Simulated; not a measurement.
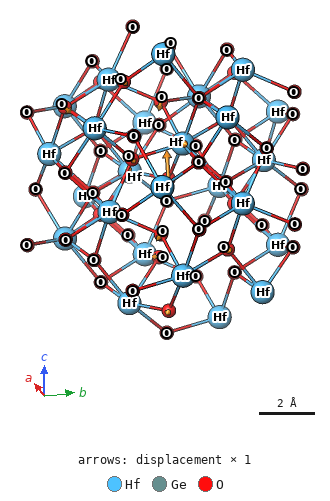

A relaxation of a defect cell of composition Hf30GeO64. The starting structure is drawn; orange arrows show the displacements, at their true length.

Style: ball-and-stick. Shown: the atoms within 5.8 Å of the atom that moves most (axes of the cell of the calculation (origin shifted)), from a free direction.

Method: DFT, PBEsol, PAW, plane waves. Settings: plane-wave cutoff 420 eV; k-point mesh 1 × 1 × 1; mesh shifted by (0.25, 0.25, 0.25); no spin polarisation; atoms relaxed in a fixed cell; force threshold 0.03 eV/Å; at most 80 steps.

Q: Which element moves most?

A: Oxygen: up to 1.08 Å, against 0.32 Å for hafnium.

Q: What happened in the run?

A: After 17 geometry steps the energy has fallen by 3.937 eV per cell of the calculation. Largest force component: 1.8 eV/Å at the start, 0.026 eV/Å at the end. The atom that moves furthest is an O atom (1.08 Å roughly along [1 0 3]). By element the largest moves are O 1.08 Å, Hf 0.32 Å, Ge 0.28 Å. The cell doesn't change. Near-neighbour distances that change, for instance: O–O 2.835 → 1.472 Å, Hf–O 3.422 → 2.469 Å, Hf–O 2.209 → 2.520 Å, Hf–Hf 3.534 → 3.244 Å. New bonds form, among them: Hf–O (3.42 → 2.47 Å). Among the angles between lasting bonds that change: Hf–O–Hf 128.7° → 153.6°, Hf–O–Hf 107.3° → 119.4°, Hf–O–Hf 126.0° → 137.4°. The run took 24 s on 1 × NVIDIA GB200 with 8 threads of Arm Neoverse-V2, peak memory 2.1 GiB.
